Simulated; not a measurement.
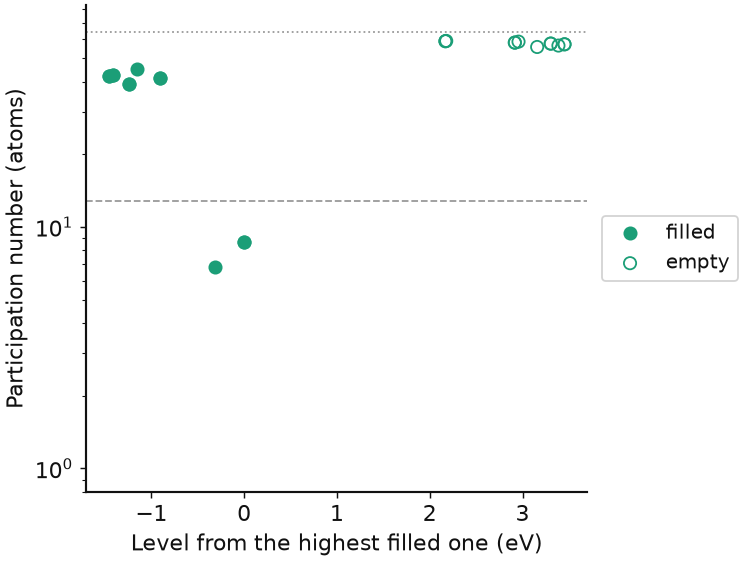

Levels near the gap of a 64-atom cell against the number of atoms over which each spreads (dotted: all atoms; dashed: a fifth of them). Host AlP with Ag on a site of Al.

Structure: Al$_{31}$AgP$_{32}$ (defect cell), 64 atoms in the cell, cell charge −2 e.

DFT, HSE06, PAW, plane waves, one k point, (0.25, 0.25, 0.25), 420 eV cutoff, Fermi-Dirac smearing of 0.01 eV.

Question: Which of these levels are localised (under the dashed line)?

Answer: 3 of the 24 levels shown spread over less than a fifth of the cell: −0.31 eV (filled, over about 7 atoms, mostly P), 0.00 eV (filled, over about 9 atoms, mostly P) and 0.00 eV (filled, over about 9 atoms, mostly P).

Question: How far apart are the highest filled and the lowest empty level?

Answer: The lowest empty level lies 2.17 eV above the highest filled one.

One k point in a finite cell, so levels carry errors of tenths of an eV.

Time and hardware: a run of the HSE06 single point behind this (64 atoms in its input) needed 3 min (wall time) on 7 threads of Arm Neoverse V2. The host was shared, so the time is rough. The program was a development build.
